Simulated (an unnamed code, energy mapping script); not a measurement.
# EuI: energy mapping under HSE06

Aim: the exchange couplings of EuI from the energies of a few collinear orders, and the ordering temperature that they give.

Program: the unnamed code. Level of theory: HSE06; plane waves, collinear spin, no spin–orbit coupling. Results are calculated unless marked as measured.

### 1. Starting point

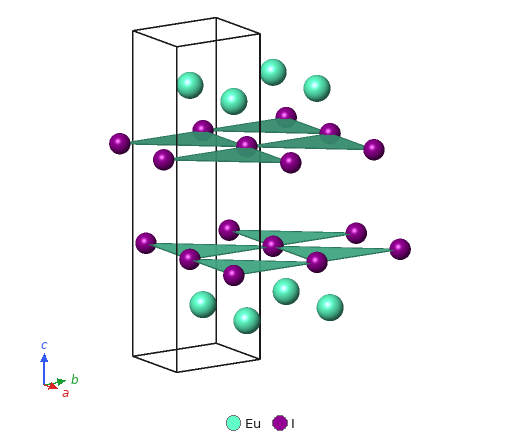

The cell as given, slightly off an axis (europium green, iodine purple). 2×2×1 cells are drawn. Some periodic images of atoms are drawn too.

As a file:

```cif
data_structure
_symmetry_space_group_name_H-M 'P-3m1'
_symmetry_Int_Tables_number 164
_cell_length_a 4.5462
_cell_length_b 4.5462
_cell_length_c 11.5710
_cell_angle_alpha 90.000
_cell_angle_beta 90.000
_cell_angle_gamma 120.000
_cell_volume 207.11
loop_
_atom_site_label
_atom_site_type_symbol
_atom_site_symmetry_multiplicity
_atom_site_Wyckoff_symbol
_atom_site_fract_x
_atom_site_fract_y
_atom_site_fract_z
_atom_site_occupancy
Eu1 Eu 2 d 0.66667 0.33333 0.85159 1
I1 I 2 d 0.66667 0.33333 0.31725 1
```

This cell was built for the study (invented: GdBr (P-3m1) with Eu for Gd, I for Br), not taken from an experiment; the compound need not form in this structure.

The cell was relaxed beforehand in the unnamed code under PBE with U = 4.8 eV on Eu f, ortho-atomic projectors, from parallel moments.

Exact exchange localises the open shell without a U to choose, and it is dear.

### 2. Order 1: parallel, cell A of 4 atoms

The parallel order is the zero of energy for this cell and mesh.

input.yaml

```yaml
crystal:
  lattice:
    - [4.546200273, 3.3e-07, 0.0]
    - [-2.273100423, 3.937124762, 0.0]
    - [0.0, 0.0, 11.57095853]
  atoms:
    - { symbol: Eu, position: [0.666666667, 0.333333333, 0.851594209], spin: 7.0 }
    - { symbol: Eu, position: [0.333333333, 0.666666667, 0.148405791], spin: 7.0 }
    - { symbol: I, position: [0.666666667, 0.333333333, 0.317247844] }
    - { symbol: I, position: [0.333333333, 0.666666667, 0.682752156] }
magnetization:
  spin_polarized: true
kpoints:
  mp_grid: { grid: [6, 6, 2] }
hamiltonian:
  xc: hse06
scf:
  occupations: { method: fermi_dirac, width: 0.05 }
output:
  eigenvalues: true
```

The run is started by

```
dft run input.yaml --threads 4 --pin off --max-ram 8192MiB --backend cpu --events-out ev --progress --plain --runs-dir out
```

Numbers of over 12 decimals in the logs are rounded to 6 here.

The log of the run:

```text
Engine: dft, aarch64-unknown-linux-gnu
Pseudopotentials: kind: paw
Pseudopotential: Eu, paw, valence charge 17, recommended cutoff 420 eV (normal), Eu.paw
Pseudopotential: I, paw, valence charge 17, recommended cutoff 420 eV (normal), I.paw
Functional definition: HSE06
  parameter a = 0.25
  parameter omega = 0.11/bohr
  exchange = pbe_x - a*pbe_x_sr(omega) + a*exact_x_sr(omega)
  correlation = pbe_c
Crystal: 4 atoms, lattice volume = 207.108 Å³
Basis set: ecut = 420 eV, 4077 PW (Γ)
Bands: 50, of which v1, the nominal top of the filled ones, is band 34 counted from 1 (33 counted from 0)
Symmetry: 12 space group operations
Space group: P-3m1 (ITA 164), of the structure as read, at distance tolerance 5.9e-5 Å
Magnetic group: BNS 164.85 (UNI 1315), of the structure as read, at distance tolerance 5.9e-5 Å
k-points: 14 of 72
Non-local potential: Eu, projectors of the file, l = 0: 3, l = 1: 2, l = 2: 2, l = 3: 3
Non-local potential: I, projectors of the file, l = 0: 2, l = 1: 2, l = 2: 2, l = 3: 2
PAW form: soft (Blöchl's): semilocal exchange-correlation on the pseudo side does not see the compensation charge
PAW frozen core: Eu, regenerated for the run's functional, and the local potential with it (the file was generated under x = pbe(κ = 0.804, μ = 0.219515), c = pbe(β = 0.066725))
PAW frozen core: I, regenerated for the run's functional, and the local potential with it (the file was generated under x = pbe(κ = 0.804, μ = 0.219515), c = pbe(β = 0.066725))
PAW one-centre angular grid: Eu, 590 points (default); XC on 96 Gauss nodes
PAW one-centre angular grid: I, 590 points (default); XC on 96 Gauss nodes
Initial density: superposition of atomic densities (chi_scale 0.1, normalization cell)
Starting moments: Σ|m| = 14 μB on 2 of 4 sites
Initial wavefunctions: pseudopotential atomic-orbital guess
Functional: x = pbe(κ = 0.804, μ = 0.219515), c = pbe(β = 0.066725), warm-up for x = pbe(κ = 0.804, μ = 0.219515) + 0.25 (exact − pbe) at short range (hse, ω = 0.207870 Å⁻¹), c = pbe(β = 0.066725); HSE06 as pw.x's `hse` composes it (authors' and Libxc's form: `xc: wpbeh`)
iter 1 solved again at ethr=1.73e-2 eV; its pass at ethr=1.00e-1 eV (dr2=1.18e1 eV) is discarded
SCF iter   1: F=—  HF=-32559.726557 eV  |F-HF|=—  |Δ(HF+E_count)|=         —  Δρ=2.06e-1 (↑2.06e-1 ↓1.33e-1)  dr2=1.15e1  dr2_m=5.43e1  M=14.611 μB ∫|m|=14.939 μB  β_m=1.00  ethr=1.73e-2  ⟨swp⟩=3.5  Hψ=6157  notcnv=0
preconditioner: auto → Kerker (q_TF=auto, 2.266 Å⁻¹)  [metal: Δε(μ)=0.020 eV  Ē_g=5.715 eV  σ=0.050 eV  W_gap=0.10  n_scr=38 (ndim 8)  ℏωp=14.6 eV  f_vac=0.131  D(μ)=11.48/eV (n_scr^D=106)]
spin=Collinear: Kerker preconditioning applied to the charge; magnetization (m = ρ↑ − ρ↓) channel mixes plain (no charge-response kernel on spin).
iter 2 solved again at ethr=1.44e-3 eV; its pass at ethr=1.69e-2 eV (dr2=9.78e-1 eV) is discarded
SCF iter   2: F=—  HF=-32549.111202 eV  |F-HF|=—  |Δ(HF+E_count)|=    1.06e1  Δρ=4.38e-2 (↑4.38e-2 ↓2.95e-2)  dr2=9.84e-1  dr2_m=2.48e0  M=14.947 μB ∫|m|=15.148 μB  β_m=1.00  ethr=1.44e-3  ⟨swp⟩=5.8  Hψ=6854  notcnv=0  defer=1
preconditioner: auto → none  [insulator: Δε(μ)=0.153 eV  Ē_g=5.892 eV  σ=0.050 eV  W_gap=0.64  n_scr=38 (ndim 8)  ℏωp=14.6 eV  f_vac=0.130  D(μ)=1.82/eV (n_scr^D=4)]
SCF iter   3: F=—  HF=-32551.425548 eV  |F-HF|=—  |Δ(HF+E_count)|=    2.31e0  Δρ=1.11e-2 (↑1.11e-2 ↓3.27e-3)  dr2=3.84e-1  dr2_m=5.02e-2  M=14.939 μB ∫|m|=15.090 μB  β_m=1.00  ethr=1.44e-3  ⟨swp⟩=6.7  Hψ=3859  notcnv=0  defer=9
SCF iter   4: F=—  HF=-32557.293188 eV  |F-HF|=—  |Δ(HF+E_count)|=    5.87e0  Δρ=5.95e-3 (↑5.95e-3 ↓3.96e-3)  dr2=1.84e-1  dr2_m=1.09e-2  M=14.889 μB ∫|m|=15.030 μB  β_m=0.30  ethr=5.65e-4  ⟨swp⟩=5.2  Hψ=3824  notcnv=0  defer=6
Mixer restart at iter 4: flushing history
spin-set hold released at iteration 4 (site moments contracting): the magnetisation degrees of freedom join the quasi-Newton model from the next iteration; the mixer history was flushed
SCF iter   5: F=—  HF=-32560.360272 eV  |F-HF|=—  |Δ(HF+E_count)|=    3.07e0  Δρ=4.35e-3 (↑3.71e-3 ↓4.35e-3)  dr2=2.67e-2  dr2_m=2.43e-2  M=14.828 μB ∫|m|=14.960 μB  β_m=0.57  ethr=2.70e-4  ⟨swp⟩=6.0  Hψ=4323  notcnv=0  defer=3
SCF iter   6: F=—  HF=-32563.140623 eV  |F-HF|=—  |Δ(HF+E_count)|=    2.78e0  Δρ=8.76e-3 (↑8.76e-3 ↓3.76e-3)  dr2=5.45e-1  dr2_m=1.66e-2  M=14.770 μB ∫|m|=14.932 μB  β_m=0.45  ethr=3.92e-5  ⟨swp⟩=9.8  Hψ=6066  notcnv=1  defer=32
SCF iter   7: F=—  HF=-32563.040954 eV  |F-HF|=—  |Δ(HF+E_count)|=   9.97e-2  Δρ=3.89e-3 (↑3.89e-3 ↓1.85e-3)  dr2=2.87e-2  dr2_m=1.49e-2  M=14.678 μB ∫|m|=14.802 μB  β_m=0.54  ethr=3.92e-5  ⟨swp⟩=7.6  Hψ=5834  notcnv=0  defer=4
[...]
SCF 1 converged in 21 iterations: F = -32563.059966 eV  dr2 = 2.25e-10
  greatest PAW one-centre occupation: 1.000 electrons in one spin orbital (limit 2), on the Eu atom at site 1 (counted from 0), in its partial waves of l = 0
Initial density: handed on by an earlier stage of this run
Starting moments: Σ|m| = 14 μB on 2 of 4 sites; this step starts from the density that it was given
Initial wavefunctions: those handed on with the density
Functional: x = pbe(κ = 0.804, μ = 0.219515) + 0.25 (exact − pbe) at short range (hse, ω = 0.207870 Å⁻¹), c = pbe(β = 0.066725); HSE06 as pw.x's `hse` composes it (authors' and Libxc's form: `xc: wpbeh`)
Exchange kernel: α = 0.2500, screened, ω = 0.2079 Å⁻¹, Wigner–Seitz truncation, v(0) = 1046.8259 eV·Å³, q-mesh 6×6×2, nearest image of the exchange supercell L = 23.14 Å, pair-density grid 24×24×50, without the augmentation charges, whose exchange is taken in its separable form by FFT convolution over the k-point mesh (sized by the pseudopotential files, 27×27×80 at the most), smooth part of the exact exchange by density-matrix convolution
Frozen-core exchange: fock
[...]
eigensolver tolerance schedule calibrated: the retry pair's looser diagonalisation under-reported the residual by θ = 0.49 (0.18/decade); ethr = c·dr2/N_el runs at the constant in force after the calibration composes with the one it found (an armed cap, an earlier calibration), c = 3.1e-2
preconditioner: auto → none  [insulator: Δε(μ)=0.227 eV  Ē_g=9.529 eV  σ=0.050 eV  W_gap=0.63  n_scr=38 (ndim 8)  ℏωp=14.6 eV  f_vac=0.147  D(μ)=0.61/eV (n_scr^D=2)]
[...]
SCF iter   5: F=—  HF=-32577.721416 eV  |F-HF|=—  |Δ(HF+E_count)|=   1.29e-3  Δρ=1.61e-4 (↑1.61e-4 ↓8.23e-5)  dr2=1.96e-4  dr2_m=1.29e-5  M=14.120 μB ∫|m|=14.278 μB  β_m=0.51  ethr=8.60e-7  ⟨swp⟩=4.6  Hψ=4663  notcnv=0
SCF iter   6: F=—  HF=-32577.721477 eV  |F-HF|=—  |Δ(HF+E_count)|=   6.17e-5  Δρ=9.17e-5 (↑9.17e-5 ↓4.43e-5)  dr2=3.67e-5  dr2_m=4.73e-6  M=14.118 μB ∫|m|=14.275 μB  β_m=0.76  ethr=6.69e-8  ⟨swp⟩=5.7  Hψ=4190  notcnv=0  defer=1
SCF iter   7: F=-32577.721535 eV  HF=-32577.721536 eV  |F-HF|=1.08e-6  |Δ(HF+E_count)|=   5.87e-5  Δρ=3.84e-5 (↑3.84e-5 ↓2.12e-5)  dr2=6.84e-6  dr2_m=8.91e-7  M=14.117 μB ∫|m|=14.271 μB  ethr=8.81e-9  ⟨swp⟩=6.0  Hψ=5150  notcnv=0
SCF 2 stopped early in 7 iterations: F = -32577.721535 eV  dr2 = 6.84e-6
  greatest PAW one-centre occupation: 0.999 electrons in one spin orbital (limit 2), on the I atom at site 3 (counted from 0), in its partial waves of l = 2
hybrid outer 1: dexx = +5.975e-2 eV, tail = 1.14e-3 eV
Exchange kernel: α = 0.2500, screened, ω = 0.2079 Å⁻¹, Wigner–Seitz truncation, v(0) = 1046.8259 eV·Å³, q-mesh 6×6×2, nearest image of the exchange supercell L = 23.14 Å, pair-density grid 24×24×50, without the augmentation charges, whose exchange is taken in its separable form by FFT convolution over the k-point mesh (sized by the pseudopotential files, 27×27×80 at the most), smooth part of the exact exchange by density-matrix convolution
Frozen-core exchange: fock
SCF iter   1: F=—  HF=-32577.720751 eV  |F-HF|=—  |Δ(HF+E_count)|=         —  Δρ=9.26e-5 (↑9.26e-5 ↓3.41e-5)  dr2=2.07e-5  dr2_m=2.01e-6  M=14.117 μB ∫|m|=14.272 μB  β_m=0.30  ethr=8.40e-6  ⟨swp⟩=6.8  Hψ=3779  notcnv=0
preconditioner: auto → none  [insulator: Δε(μ)=0.178 eV  Ē_g=9.229 eV  σ=0.050 eV  W_gap=0.51  n_scr=38 (ndim 8)  ℏωp=14.6 eV  f_vac=0.151  D(μ)=0.45/eV (n_scr^D=2)]
SCF iter   2: F=—  HF=-32577.720775 eV  |F-HF|=—  |Δ(HF+E_count)|=   2.47e-5  Δρ=7.82e-5 (↑7.82e-5 ↓2.48e-5)  dr2=1.03e-5  dr2_m=1.79e-6  M=14.117 μB ∫|m|=14.273 μB  β_m=0.55  ethr=2.77e-8  ⟨swp⟩=6.6  Hψ=4030  notcnv=0  defer=21
SCF iter   3: F=—  HF=-32577.720779 eV  |F-HF|=—  |Δ(HF+E_count)|=   3.24e-6  Δρ=1.93e-5 (↑1.93e-5 ↓1.06e-5)  dr2=1.88e-6  dr2_m=1.89e-7  M=14.117 μB ∫|m|=14.274 μB  β_m=0.51  ethr=1.44e-8  ⟨swp⟩=5.8  Hψ=3653  notcnv=0  defer=7
SCF iter   4: F=—  HF=-32577.720778 eV  |F-HF|=—  |Δ(HF+E_count)|=   6.28e-7  Δρ=9.01e-6 (↑9.01e-6 ↓6.91e-6)  dr2=2.11e-7  dr2_m=8.21e-8  M=14.117 μB ∫|m|=14.274 μB  β_m=0.59  ethr=2.62e-9  ⟨swp⟩=6.0  Hψ=3712  notcnv=0  defer=18
SCF iter   5: F=—  HF=-32577.720779 eV  |F-HF|=—  |Δ(HF+E_count)|=   5.23e-7  Δρ=7.75e-6 (↑7.75e-6 ↓3.76e-6)  dr2=1.38e-7  dr2_m=4.38e-8  M=14.117 μB ∫|m|=14.274 μB  β_m=0.60  ethr=2.73e-10  ⟨swp⟩=6.5  Hψ=4546  notcnv=0  defer=22
iter 6 solved again at ethr=4.06e-12 eV; its pass at ethr=1.74e-10 eV (dr2=2.76e-9 eV) is discarded
SCF iter   6: F=-32577.720779 eV  HF=-32577.720779 eV  |F-HF|=1.11e-7  |Δ(HF+E_count)|=   2.45e-7  Δρ=3.16e-6 (↑3.16e-6 ↓2.76e-6)  dr2=1.27e-8  dr2_m=1.60e-8  M=14.117 μB ∫|m|=14.274 μB  ethr=4.06e-12  ⟨swp⟩=5.5  Hψ=7432  notcnv=0  defer=25
SCF 3 converged in 6 iterations: F = -32577.720779 eV  dr2 = 1.27e-8
hybrid outer 2: dexx = +3.102e-5 eV, tail = 9.58e-7 eV, Δε = 1.80e-2 eV (about 9.71e-4 eV left of the loop's levels)
this state was not tested for a lower state beside it, because the functional holds exact exchange (a hybrid, or Hartree-Fock), whose exchange loop this test does not read (fock_operator); the stability check (scf.self_checks: high) cannot read this state: a pseudopotential is PAW: the check reads norm-conserving sets alone
hybrid SCF converged: 2 outer / 13 inner (+21 warm-up), last move |dexx| = 3.10e-5 eV, tail = 9.58e-7 eV
Magnetization: 14.1173 μB (41.0586 up, 26.9414 down)
Absolute magnetization: 14.2738 μB (∫|ρ↑−ρ↓|, with the PAW one-centre terms)
Spin contamination: 0.0166 ħ² per cell (⟨S²⟩ above its minimum at these occupations)
Per-site moments (μB) at R_I (Å): [(6.964217, 1.349708), (6.964217, 1.349708), (-0.029827, 1.349708), (-0.029827, 1.349708)]
Free energy (F): -32577.720775 eV
Frozen-core exchange: fock
Harris-Foulkes:  -32577.720775 eV  (|F-HF|=1.11e-7)
Internal energy: -32577.716775 eV  (E = F + TS)
E sigma→0 (E₀):  -32577.718775 eV
Entropy (-TS):   -0.004000 eV (-1.000 meV/atom)
Fermi energy:    6.088572 eV
--- Per-component energies (eV) ---
  E_band       = -1136.934841
  E_kinetic    = 1062.334335
  E_local      = -9861.101050  (includes V_loc(G=0)·N_el)
  E_nonlocal   = 793.567132
  E_hartree    = 4479.455784
  E_xc         = -484.482025
  E_vxc        = -520.723975  (∫ρ·V_xc dr)
  E_exx        = -204.309601  (= α·E_x^exact, valence–valence)
  E_paw        = -22350.593300  (= ΣΔE_a)
  E_vpaw       = -1161.305605  (= ΣTr[D̂ρ^β])
  E_aug_tail   = -0.000002  (compensation charges beyond the density's cutoff)
  E_ewald      = -6012.443356
  E_core_change = -0.144692  (= ΣΔE_core)
  E_smearing   = -0.004000  (= −TS)
  E_closure    = -0.000000  (closes the sum)
  Σ components = -32577.720775   (vs F -32577.720775, Δ=3.64e-12)
--- Band table (eV; the first three rows and the last of 28) ---
  k-point 0 ↑: bands = [... 30 lower, 3.6432, 3.6577, 3.6794, 3.6803, 3.6803, 3.6816, 3.7407, 3.7407, ... 12 higher]
  k-point 1 ↑: bands = [... 30 lower, 3.6433, 3.6564, 3.6795, 3.6802, 3.6802, 3.6816, 3.7383, 3.7383, ... 12 higher]
  k-point 2 ↑: bands = [... 30 lower, 3.6448, 3.6608, 3.6667, 3.6705, 3.6753, 3.6789, 3.7059, 3.7363, ... 12 higher]
  k-point 13 ↓: bands = [... 30 lower, 9.2682, 9.7698, 9.7698, 10.3270, 10.7354, 10.7354, 11.4077, 11.4077, ... 12 higher]
```

The job ended after 2.8 min (4 threads of Arm Neoverse V1, shared host; peak memory 4.5 GiB).

The column dr2 measures how far the density is from self-consistency, as an energy; F and HF (Harris–Foulkes) agree once it is small.

Spin moment in the sphere by atom:

```
atom  spin moment in the sphere (μB)
 Eu1                            6.96
 Eu2                            6.96
  I3                           -0.03
  I4                           -0.03
```

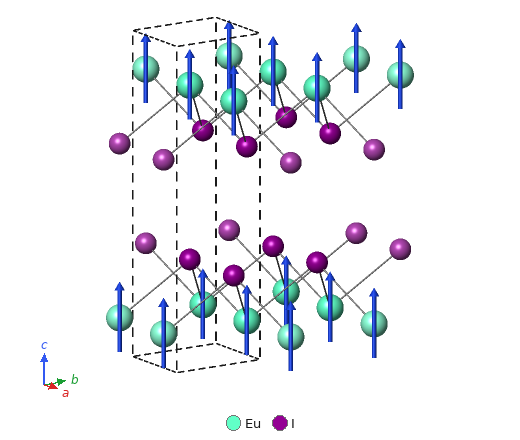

Spin moment in the sphere as arrows, the longest 6.96 μB. Up and down stand for the sign. Arrows give size and sign along the axis of quantisation, drawn up and down the page. 2×2×1 cells are drawn. Some periodic images of atoms are drawn too.

The run ends ferromagnetic.

[end of part 1 of 2]

[Logs and program files are shortened in this print: banners, set-up blocks, solver, clock and traceback lines can be left out without a mark of their own.]

[Logs are printed without paths, hosts, clocks, repeated set-up lines and the standing remarks that a program may print on its own settings, such as how far it seeks lower states.]

[Hosts, paths, dates, database ids (printed as entryN), source tags and the programs' standing remarks are cut or masked in the printed files.]

[Where a cell is said to come from a database of computed structures, the database is the Materials Project.]
